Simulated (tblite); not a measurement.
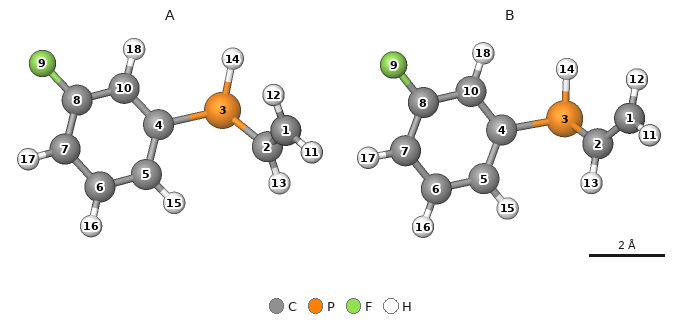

Two geometries of C$_{8}$H$_{8}$FP, drawn at one scale. One is the start of a relaxation, the other its converged end. The picture is a ball-and-stick view, seen at a tilt.

The calculation used GFN2-xTB geometry optimisation, gas phase in tblite. 

Question: Which of the two is the end point?

Answer: Structure B is the relaxed one. The largest move after the best rigid fit is that of H13, 1.18 Å. By element the largest moves are H 1.18 Å, F 0.51 Å, C 0.43 Å, P 0.26 Å. Near-neighbour distances that change, for instance: P3–H14 1.471 → 1.399 Å, C4–C10 1.358 → 1.388 Å, C10–H18 1.106 → 1.080 Å, C5–C6 1.358 → 1.382 Å. Among the angles between lasting bonds that change: C2–P3–C4 109.4° → 96.8°, C4–P3–H14 106.7° → 95.8°, C2–P3–H14 103.6° → 95.9°. Groups turn about C2–P3 by about 40°, P3–C4 by about 20°. Over 141 geometry steps the energy falls by 12.0 kcal/mol. The run took 1.9 s on 1 thread of Arm Neoverse N1, with other jobs on the host.
